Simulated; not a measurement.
# Nb2NS2 MXene monolayer in a perpendicular field

What dipole does a perpendicular field induce in the Nb2NS2 MXene monolayer? A positive field points along +c.

Program: an electronic-structure code. Level of theory: plane-wave DFT, PBE-D3(BJ), built-in PAW. Results are calculated unless marked as measured.

### Step 1. The structure

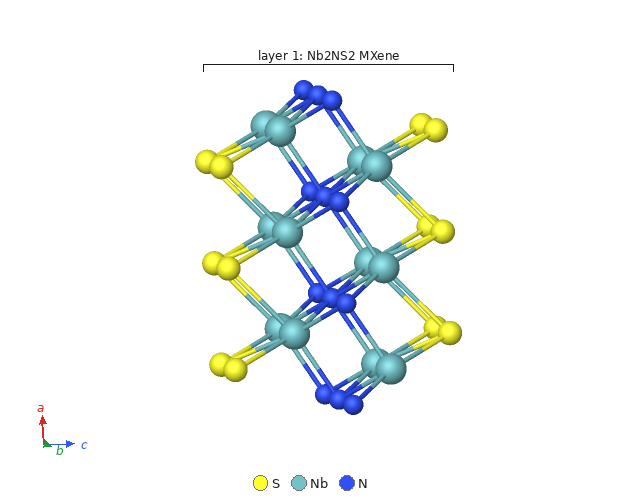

The cell as given, from the side, with the c axis across the page (sulfur yellow, niobium teal, nitrogen blue). 3×2×1 cells are drawn. Some periodic images of atoms are drawn too.

The cell holds 5 atoms: 2 S, 2 Nb and 1 N. Its edges and angles: a = 3.079 Å, b = 3.079 Å, c = 43.019 Å, α = 90.0°, β = 90.0°, γ = 120.0°. Vacuum lies along c.

Structure file:

```cif
data_structure
_symmetry_space_group_name_H-M 'P 1'
_symmetry_Int_Tables_number 1
_cell_length_a 3.0791
_cell_length_b 3.0791
_cell_length_c 43.0190
_cell_angle_alpha 90.000
_cell_angle_beta 90.000
_cell_angle_gamma 120.000
_cell_volume 353.21
loop_
_atom_site_label
_atom_site_type_symbol
_atom_site_fract_x
_atom_site_fract_y
_atom_site_fract_z
_atom_site_occupancy
S1 S 0.33333 0.66667 0.43004 1
Nb2 Nb 0.66667 0.33333 0.47176 1
N3 N 0.00000 0.00000 0.50000 1
Nb4 Nb 0.33333 0.66667 0.52824 1
S5 S 0.66667 0.33333 0.56996 1
```

### Step 2. Relaxing the slab

The starting cell is a guess, so the in-plane lattice and the atoms are relaxed first, with the slab cut off from its images along the normal.

input.yaml

```yaml
crystal:
  lattice:
    - [3.079076, 0.0, 0.0]
    - [-1.539538, 2.6665580362, 0.0]
    - [0.0, 0.0, 43.0189594073]
  atoms:
    - { symbol: S, position: [0.3333333333, 0.6666666667, 0.4300429451] }
    - { symbol: Nb, position: [0.6666666667, 0.3333333333, 0.4717584671], spin: 1.0 }
    - { symbol: "N", position: [0.0, 0.0, 0.5] }
    - { symbol: Nb, position: [0.3333333333, 0.6666666667, 0.5282415329], spin: 1.0 }
    - { symbol: S, position: [0.6666666667, 0.3333333333, 0.5699570549] }
  periodic: [true, true, false]
magnetization:
  spin_polarized: true
kpoints:
  mp_grid: { grid: [12, 12, 1] }
hamiltonian:
  xc: pbe
  dispersion: d3bj
scf:
  occupations: { method: fermi_dirac, width: 0.05 }
  convergence: { dr2_threshold: 1.0e-09 }
relax:
  f_tol: 0.004
  max_steps: 90
  cell: {}
output:
  write_potential: true
  write_density: true
  volumetric_format: npy
```

Run with:

```console
> dft run input.yaml --threads 4 --pin off --max-ram 6144MiB --backend cpu --events-out ev --progress --plain --runs-dir out
```

Numbers of over 12 decimals in the logs are rounded to 6 here.

The program printed:

```text
Warning: relax.cell: scf.convergence.dr2_threshold = 1e-9 eV is looser than the 1.94850445218e-10 eV advised for a relaxation that steers and ends on the stress (1e-10 eV for each atom of the cell: 5, times the square of relax.cell.stress_2d_tol = 0.05 N/m over 16.0 Å (the atoms' height at the walk's start and 5 Å past either face), 3.121e-2 GPa, over a crystal's default 0.05). What an SCF threshold leaves in a stress goes as its square root, and in the free energy as the threshold itself, and one threshold admits the most on a small cell: [figures from the program's tests cut] Set scf.convergence.dr2_threshold to 1.94850445218e-10 eV or tighter. [rest of the remark cut]
Engine: dft, x86_64-unknown-linux-gnu
Pseudopotentials: kind: paw
Pseudopotential: S, paw, valence charge 6, recommended cutoff 420 eV (normal), S.paw
Pseudopotential: Nb, paw, valence charge 13, recommended cutoff 420 eV (normal), Nb.paw
Pseudopotential: N, paw, valence charge 5, recommended cutoff 420 eV (normal), N.paw
Functional definition: PBE
  parameter kappa = 0.804
  parameter beta = 0.066725
  exchange = pbe_x(kappa = kappa, mu = beta*pi^2/3)
  correlation = pbe_c(beta = beta)
Crystal: 5 atoms, lattice volume = 353.209 Å³
Basis set: ecut = 420 eV, 6875 PW (Γ), exchange–correlation on 48×48×576 points (8 copies of the dense FFT grid, shifted against one another)
Bands: 28, of which v1, the nominal top of the filled ones, is band 22 counted from 1 (21 counted from 0)
Symmetry: 12 space group operations
Space group: P-3m1 (ITA 164), of the structure as read, at distance tolerance 7.1e-5 Å
Magnetic group: BNS 164.85 (UNI 1315), of the structure as read, at distance tolerance 7.1e-5 Å
k-points: 19 of 144
Non-local potential: S, projectors of the file, l = 0: 2, l = 1: 2, l = 2: 2
Non-local potential: Nb, projectors of the file, l = 0: 3, l = 1: 2, l = 2: 2, l = 3: 1
Non-local potential: N, projectors of the file, l = 0: 2, l = 1: 2, l = 2: 1
PAW form: soft (Blöchl's): semilocal exchange-correlation on the pseudo side does not see the compensation charge
PAW one-centre angular grid: S, 110 points (default); XC on 64 Gauss nodes
PAW one-centre angular grid: Nb, 590 points (default); XC on 64 Gauss nodes
PAW one-centre angular grid: N, 110 points (default); XC on 64 Gauss nodes
Initial density: superposition of atomic densities (neutral atoms: chi_scale 0, normalization atom)
Starting moments: Σ|m| = 2 μB on 2 of 5 sites
Initial wavefunctions: pseudopotential atomic-orbital guess
Functional: x = pbe(κ = 0.804, μ = 0.219515), c = pbe(β = 0.066725)
SCF iter   1: F=—  HF=-11302.296837 eV  |F-HF|=—  |Δ(HF+E_count)|=         —  Δρ=3.10e-2 (↑3.10e-2 ↓2.62e-2)  dr2=1.48e1  dr2_m=1.36e-1  M=0.724 μB ∫|m|=0.897 μB  β_m=0.30  ethr=3.10e-3  ⟨swp⟩=16.4  Hψ=9049  notcnv=0
Mixer restart at iter 1: flushing history
preconditioner: auto → LDOS  [metal: Δε(μ)=0.027 eV  Ē_g=9.324 eV  σ=0.050 eV  W_gap=0.13  n_scr=26 (ndim 8)  ℏωp=10.3 eV  f_vac=0.768  D(μ)=2.50/eV (n_scr^D=14)]
spin=Collinear: LDOS preconditioning applied to the charge; magnetization (m = ρ↑ − ρ↓) channel mixes plain (no charge-response kernel on spin).
SCF iter   2: F=—  HF=-11300.205154 eV  |F-HF|=—  |Δ(HF+E_count)|=    2.09e0  Δρ=2.00e-2 (↑2.00e-2 ↓1.68e-2)  dr2=6.21e0  dr2_m=7.98e-2  M=0.607 μB ∫|m|=0.781 μB  β_m=0.54  ethr=3.10e-3  ⟨swp⟩=4.0  Hψ=2802  notcnv=0  defer=29
SCF iter   3: F=—  HF=-11299.128046 eV  |F-HF|=—  |Δ(HF+E_count)|=    1.08e0  Δρ=3.33e-3 (↑3.15e-3 ↓3.33e-3)  dr2=8.33e-2  dr2_m=1.30e-2  M=0.302 μB ∫|m|=0.453 μB  β_m=0.60  ethr=3.10e-3  ⟨swp⟩=4.7  Hψ=2883  notcnv=0  defer=29
SCF iter   4: F=—  HF=-11299.199064 eV  |F-HF|=—  |Δ(HF+E_count)|=         —  Δρ=2.38e-3 (↑2.38e-3 ↓2.16e-3)  dr2=7.75e-3  dr2_m=1.44e-2  M=0.071 μB ∫|m|=0.158 μB  β_m=0.60  ethr=1.94e-4  ⟨swp⟩=4.1  Hψ=3146  notcnv=0  defer=24
SCF iter   5: F=—  HF=-11299.200718 eV  |F-HF|=—  |Δ(HF+E_count)|=   1.65e-3  Δρ=1.11e-3 (↑1.11e-3 ↓9.84e-4)  dr2=1.14e-3  dr2_m=3.36e-3  M=0.035 μB ∫|m|=0.090 μB  β_m=0.80  ethr=1.80e-5  ⟨swp⟩=3.9  Hψ=2631  notcnv=0  defer=24
SCF iter   6: F=—  HF=-11299.201710 eV  |F-HF|=—  |Δ(HF+E_count)|=   9.92e-4  Δρ=2.54e-4 (↑1.84e-4 ↓2.54e-4)  dr2=1.74e-4  dr2_m=1.23e-4  M=0.006 μB ∫|m|=0.022 μB  β_m=0.78  ethr=2.64e-6  ⟨swp⟩=3.4  Hψ=2522  notcnv=0  defer=24
SCF iter   7: F=—  HF=-11299.201742 eV  |F-HF|=—  |Δ(HF+E_count)|=   3.13e-5  Δρ=7.06e-5 (↑6.30e-5 ↓7.06e-5)  dr2=4.83e-6  dr2_m=1.36e-5  M=0.001 μB ∫|m|=0.009 μB  β_m=0.89  ethr=4.04e-7  ⟨swp⟩=3.6  Hψ=2487  notcnv=0  defer=24
SCF iter   8: F=—  HF=-11299.201758 eV  |F-HF|=—  |Δ(HF+E_count)|=   1.65e-5  Δρ=1.51e-5 (↑1.51e-5 ↓1.36e-5)  dr2=2.71e-6  dr2_m=3.63e-7  M=-0.000 μB ∫|m|=0.001 μB  β_m=0.86  ethr=1.12e-8  ⟨swp⟩=4.3  Hψ=3033  notcnv=0  defer=24
SCF iter   9: F=—  HF=-11299.201759 eV  |F-HF|=—  |Δ(HF+E_count)|=   1.05e-6  Δρ=4.13e-6 (↑4.13e-6 ↓4.09e-6)  dr2=1.08e-7  dr2_m=4.27e-8  M=-0.000 μB ∫|m|=0.000 μB  β_m=0.91  ethr=6.31e-9  ⟨swp⟩=3.8  Hψ=2412  notcnv=0  defer=24
SCF iter  10: F=—  HF=-11299.201760 eV  |F-HF|=—  |Δ(HF+E_count)|=   3.18e-7  Δρ=1.20e-6 (↑1.07e-6 ↓1.20e-6)  dr2=4.14e-9  dr2_m=3.75e-9  M=-0.000 μB ∫|m|=0.000 μB  β_m=0.96  ethr=2.52e-10  ⟨swp⟩=3.2  Hψ=2466  notcnv=0  defer=24
SCF iter  11: F=—  HF=-11299.201760 eV  |F-HF|=—  |Δ(HF+E_count)|=   3.18e-8  Δρ=2.61e-7 (↑2.61e-7 ↓2.42e-7)  dr2=5.43e-10  dr2_m=1.18e-10  M=-0.000 μB ∫|m|=0.000 μB  β_m=0.92  ethr=9.64e-12  ⟨swp⟩=4.0  Hψ=2837  notcnv=0  defer=24
SCF iter  12: F=-11299.201760 eV  HF=-11299.201760 eV  |F-HF|=7.60e-10  |Δ(HF+E_count)|=   2.20e-9  Δρ=1.08e-7 (↑1.08e-7 ↓9.91e-8)  dr2=1.23e-10  dr2_m=8.39e-12  M=-0.000 μB ∫|m|=0.000 μB  ethr=1.26e-12  ⟨swp⟩=8.9  Hψ=9051  notcnv=0
WARN: the starting moments were not kept: the SCF closed with an absolute magnetisation of 4.7e-6 μB, where they sum to 2 μB in size (2 sites). That is at most 0.1 of that sum. Measured as dr2_m measures the in/out step, that magnetisation stands 2.0e-12 eV from none, at or under the dr2_threshold of 1.0e-9 eV: it is no larger than a step whose dr2_m would equal this threshold. The system may hold no moment; this SCF [...]
SCF 1 converged in 12 iterations: F = -11299.201760 eV  dr2 = 1.23e-10
  greatest PAW one-centre occupation: 0.998 electrons in one spin orbital (limit 2), on the Nb atom at site 3 (counted from 0), in its partial waves of l = 0
[...]
relax step   7: F+E_penalty+E_count = -11299.86911819 eV  Δ(F+E_penalty+E_count) = -1.484e-2 eV  max|allowed force component| = 2.644e-4 eV/Å  Δτ_max = 0.0000 Å  P = +0.253 N/m  Ω = 398.386 Å³  fix = [c, alpha, beta]  reactions: c +0.000 N/m  stress off target by 2.53e-1 N/m on what of the cell is left free  SCF on the basis re-selected at this cell (its energy is not comparable with the rows above)  (8 SCF iters)
[...]
relax step   8: F+E_penalty+E_count = -11299.86915261 eV  Δ(F+E_penalty+E_count) = -3.442e-5 eV  max|allowed force component| = 2.020e-3 eV/Å  Δτ_max = 0.0023 Å  P = +0.026 N/m  Ω = 399.108 Å³  energy of the carried Pulay correction = -1.093e-4 eV  fix = [c, alpha, beta]  reactions: c +0.000 N/m  (8 SCF iters, accepted)
iter 1 solved again at ethr=2.83e-7 eV; its pass at ethr=3.10e-3 eV (dr2=1.22e-4 eV) is discarded
SCF iter   1: F=—  HF=-11299.869258 eV  |F-HF|=—  |Δ(HF+E_count)|=         —  Δρ=2.09e-6 (↑2.09e-6 ↓2.09e-6)  dr2=7.67e-9  dr2_m=3.43e-12  M=-0.000 μB ∫|m|=0.000 μB  β_m=0.65  ethr=2.83e-7  ⟨swp⟩=6.6  Hψ=14234  notcnv=0
eigensolver tolerance schedule: the retry pair's looser diagonalisation over-reported the residual by 15868.00 of it (diagonalisation noise at an unbounded share of the residual, at the tolerance the schedule requests for it); recorded, not acted on — ethr = c·dr2/N_el stays at c = 1.0e-1
preconditioner: auto → Resta (q_TF=auto, 1.882 Å⁻¹)  ε∞=2.4  [insulator: Δε(μ)=0.215 eV  Ē_g=8.274 eV  σ=0.050 eV  W_gap=0.72  n_scr=24 (ndim 8)  ℏωp=9.7 eV  f_vac=0.785  D(μ)=1.26/eV (n_scr^D=10)  ε∞_Penn≈2.4  vacuum switching on, ρ_ref=5.0e-3 e/Å³]
spin=Collinear: Resta preconditioning applied to the charge; magnetization (m = ρ↑ − ρ↓) channel mixes plain (no charge-response kernel on spin).
SCF iter   2: F=—  HF=-11299.869270 eV  |F-HF|=—  |Δ(HF+E_count)|=   1.20e-5  Δρ=9.05e-7 (↑9.05e-7 ↓9.01e-7)  dr2=8.43e-9  dr2_m=9.78e-13  M=-0.000 μB ∫|m|=0.000 μB  β_m=0.44  ethr=1.78e-11  ⟨swp⟩=6.9  Hψ=4988  notcnv=0
SCF iter   3: F=—  HF=-11299.869272 eV  |F-HF|=—  |Δ(HF+E_count)|=   1.52e-6  Δρ=7.26e-7 (↑7.26e-7 ↓7.23e-7)  dr2=1.31e-9  dr2_m=7.11e-13  M=-0.000 μB ∫|m|=0.000 μB  β_m=0.61  ethr=1.78e-11  ⟨swp⟩=2.8  Hψ=1482  notcnv=0
SCF iter   4: F=—  HF=-11299.869276 eV  |F-HF|=—  |Δ(HF+E_count)|=   4.91e-6  Δρ=3.23e-7 (↑3.22e-7 ↓3.23e-7)  dr2=1.25e-9  dr2_m=2.47e-13  M=-0.000 μB ∫|m|=0.000 μB  β_m=0.64  ethr=3.04e-12  ⟨swp⟩=3.7  Hψ=2454  notcnv=0
SCF iter   5: F=-11299.869279 eV  HF=-11299.869279 eV  |F-HF|=4.66e-8  |Δ(HF+E_count)|=   2.14e-6  Δρ=8.41e-8 (↑8.41e-8 ↓8.26e-8)  dr2=2.08e-10  dr2_m=2.21e-14  M=-0.000 μB ∫|m|=0.000 μB  ethr=2.33e-12  ⟨swp⟩=13.2  Hψ=9468  notcnv=0
the starting moments were not kept: the SCF closed with an absolute magnetisation of 2.5e-7 μB, where they sum to 2 μB in size (2 sites). That is at most 0.1 of that sum. Measured as dr2_m measures the in/out step, that magnetisation stands 6.7e-15 eV from none, at or under the dr2_threshold of 1.0e-9 eV: it is no larger than a step whose dr2_m would equal this threshold.
SCF 9 converged in 5 iterations: F = -11299.869279 eV  dr2 = 2.08e-10
relax step   9: F+E_penalty+E_count = -11299.86927864 eV  Δ(F+E_penalty+E_count) = -1.260e-4 eV  max|allowed force component| = 2.025e-3 eV/Å  Δτ_max = 0.0000 Å  P = +0.026 N/m  Ω = 399.108 Å³  fix = [c, alpha, beta]  reactions: c +0.000 N/m  stress off target by 2.62e-2 N/m on what of the cell is left free  SCF on the basis re-selected at this cell (its energy is not comparable with the rows above)  (5 SCF iters)
basis re-selected at this cell: Δ(F+E_penalty+E_count) = -1.260e-4 eV, ΔP = +0.000 N/m vs the last step (what re-selecting the basis moved, of the pressure what is left beyond the Pulay correction that the steps carried, after the strain that the cell walked since its last selection, with what the two solves' SCF thresholds leave and, on support functions, any second-order correction that the steps lacked; it is no m [...]
WARN: The output density's exchange-correlation potential varies sharply where the density is thin. Do not read a vacuum level from v_tot or v_xc, or from such a field of the output density. On a cell that repeats whose density bears no net charge and no dipole along the vacuum's axis use v_es (v_loc + v_h of the components); under efield.dipole_correction with no amplitude use v_es + v_field, which holds any externa [...]
SCF converged after 5 iterations
Magnetization: -0.0000 μB (21.5000 up, 21.5000 down)
Absolute magnetization: 0.0000 μB (∫|ρ↑−ρ↓|, with the PAW one-centre terms)
Spin contamination: 0.0000 ħ² per cell (⟨S²⟩ above its minimum at these occupations)
Per-site moments (μB) at R_I (Å): [(2.2205350480162194e-8, 1.023465), (-3.192282291108634e-8, 0.910407), (5.2382397846284736e-8, 0.910407), (-3.192282285181284e-8, 0.910407), (2.2205350433175268e-8, 1.023465)]
Free energy (F): -11299.869279 eV
Harris-Foulkes:  -11299.869279 eV  (|F-HF|=4.66e-8)
Internal energy: -11299.858099 eV  (E = F + TS)
E sigma→0 (E₀):  -11299.863689 eV
Entropy (-TS):   -0.011180 eV (-2.236 meV/atom)
Fermi energy:    -5.396062 eV
--- Per-component energies (eV) ---
  E_band       = -1006.362578
  E_kinetic    = 1136.596272
  E_local      = -159106.889521  (includes V_loc(G=0)·N_el)
  E_nonlocal   = 338.866319
  E_hartree    = 78773.791311
  E_xc         = -607.799476
  E_vxc        = -680.462380  (∫ρ·V_xc dr)
  E_paw        = -7473.266132  (= ΣΔE_a)
  E_vpaw       = -242.058650  (= ΣTr[D̂ρ^β])
  E_aug_tail   = 0.000112  (compensation charges beyond the density's cutoff)
  E_ewald      = 75640.710918
  E_disp       = -1.867902  (pairwise vdW)
  E_smearing   = -0.011180  (= −TS)
  E_closure    = -0.000000  (closes the sum)
  Σ components = -11299.869279   (vs F -11299.869279, Δ=0.00e0)
--- Forces (eV/Å), atoms counted from 1 ---
  atom   1  S     -0.00000000     0.00000000    -0.00038389
  atom   2  Nb     0.00000000    -0.00000000    -0.00202501
  atom   3  N      0.00000000     0.00000000     0.00000000
  atom   4  Nb     0.00000000     0.00000000     0.00202501
  atom   5  S      0.00000000    -0.00000000     0.00038389
  max |Σ_I F_I| component: 1.85e-17 eV/Å
--- 2D stress c σ (N/m, compression-positive) ---
        0.026154       0.000000       0.000000
        0.000000       0.026154       0.000000
        0.000000       0.000000       0.000000
  P = ½ c Tr σ = 0.0262 N/m
--- Band table (eV; the first three rows and the last of 38) ---
  k-point 0 ↑: bands = [... 18 lower, -6.7523, -6.7523, -6.1391, -6.1391, -5.7425, -4.6311, -4.2721, -4.2721, ... 2 higher]
  k-point 1 ↑: bands = [... 18 lower, -7.2235, -7.1163, -6.3207, -5.8015, -5.4931, -4.4310, -4.1965, -4.1627, ... 2 higher]
  k-point 2 ↑: bands = [... 18 lower, -7.4096, -7.3477, -6.8654, -5.5157, -5.1397, -4.3498, -3.7152, -3.7024, ... 2 higher]
  k-point 18 ↓: bands = [... 18 lower, -8.8778, -8.8778, -5.4923, -5.4923, -4.9900, -3.2007, -3.2007, -2.7899, ... 2 higher]
  the weakly bound empty levels are not read free of the cell's end (no_gap_told)
--- Relaxed structure (7 steps of the walk, 7 accepted, 2 SCFs on fresh bases) ---
  F+E_penalty+E_count = -11299.86927864 eV   max|allowed force component| = 2.025e-3 eV/Å   (the final SCF, on the basis selected at the relaxed cell)
  cell:  # Å, volume = 399.1084 Å³
    - [3.273031, 0, 0]
    - [-1.636516, 2.834528, 0]
    - [0, 0, 43.0189594073]
  atoms:
    - { symbol: S, position: [0.333333, 0.666667, 0.436120] }
    - { symbol: Nb, position: [0.666667, 0.333333, 0.473494] }
    - { symbol: N, position: [0, 0, 0.5] }
    - { symbol: Nb, position: [0.333333, 0.666667, 0.526506] }
    - { symbol: S, position: [0.666667, 0.333333, 0.563880] }
```

Run time: 47 s. Hardware: 4 threads of Intel Xeon 6975P-C (Granite Rapids), shared host; peak memory 1.1 GiB.

The steps of the relaxation:

```tsv
step	energy less that of the first step (eV)	largest force component (eV/Å)	volume (Å³)
1	0.0000	1.4287	353.21
2	-0.5686	0.5277	381.01
3	-0.6090	0.5465	405.52
4	-0.6521	0.0798	399.00
5	-0.6525	0.0060	398.32
6	-0.6525	0.0001	398.39
7*	-0.6674	0.0003	398.39
8	-0.6674	0.0020	399.11
9*	-0.6675	0.0020	399.11
```

Relaxation steps marked * repeat the geometry before them on a plane-wave basis chosen anew for their cell, so energy and pressure can jump there.

The run keeps the 12 symmetry operations that it works with, so distortions that break them were not tested.

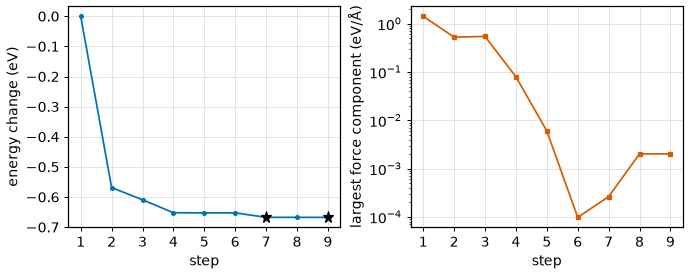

Energy and largest force along the relaxation. Stars mark steps on a basis chosen anew.

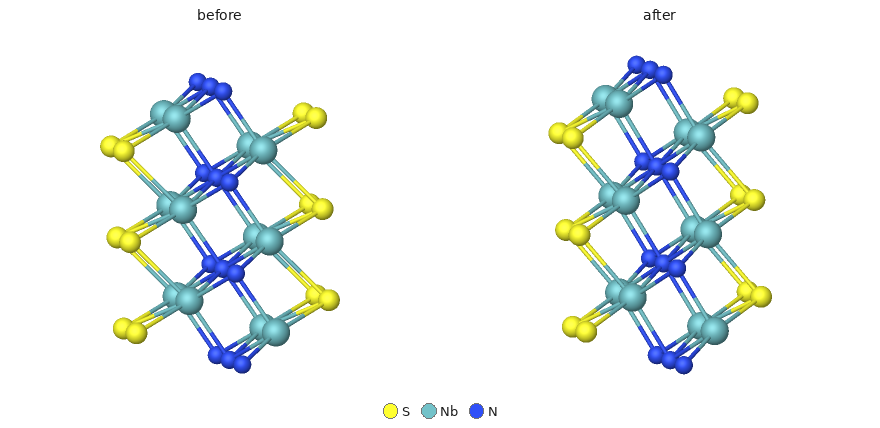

The structure before and after the relaxation, drawn at the same scale.

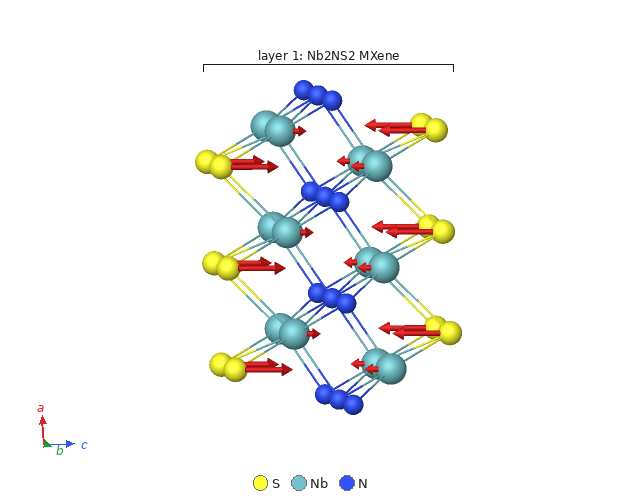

Displacements in the relaxation, exaggerated, measured against the changing cell; the longest in the cell stands for 0.26 Å. 3×2×1 cells are drawn. Some periodic images of atoms are drawn too.

```tsv
cell as run	before	after	change
a (Å)	3.079	3.273	+6.3 %
b (Å)	3.079	3.273	+6.3 %
```

The atoms that moved most (Å, along periodic axes as changes of fractional coordinates times the final cell, across vacuum about the mean position):

```tsv
atom	dx	dy	dz	length
S1	0.000	0.000	0.261	0.261
S5	0.000	0.000	-0.261	0.261
Nb2	0.000	0.000	0.075	0.075
Nb4	0.000	0.000	-0.075	0.075
```

Final coordinates:

```xyz
5
Lattice="3.2730 0.0000 0.0000 -1.6365 2.8345 0.0000 0.0000 0.0000 43.0190" Properties=species:S:1:pos:R:3
S     0.0000    1.8897   18.7614
Nb    1.6365    0.9448   20.3692
N     0.0000    0.0000   21.5095
Nb    0.0000    1.8897   22.6497
S     1.6365    0.9448   24.2575
```

Numbers from this step:

```yaml
energy_at_zero_smearing: -11299.8637 eV
```

The lattice constant a goes from 3.079 to 3.273 Å.

[end of part 1 of 3]

[Logs are printed without paths, hosts, clocks, repeated set-up lines and the standing remarks that a program may print on its own settings, such as how far it seeks lower states.]

[Hosts, paths, dates, database ids (printed as entryN), source tags and the programs' standing remarks are cut or masked in the printed files.]

[Maps of the electrostatic potential energy from the program leave out the sawtooth potential of an applied field or a dipole correction, so their vacuum need not be flat; planar profiles and work functions include it.]
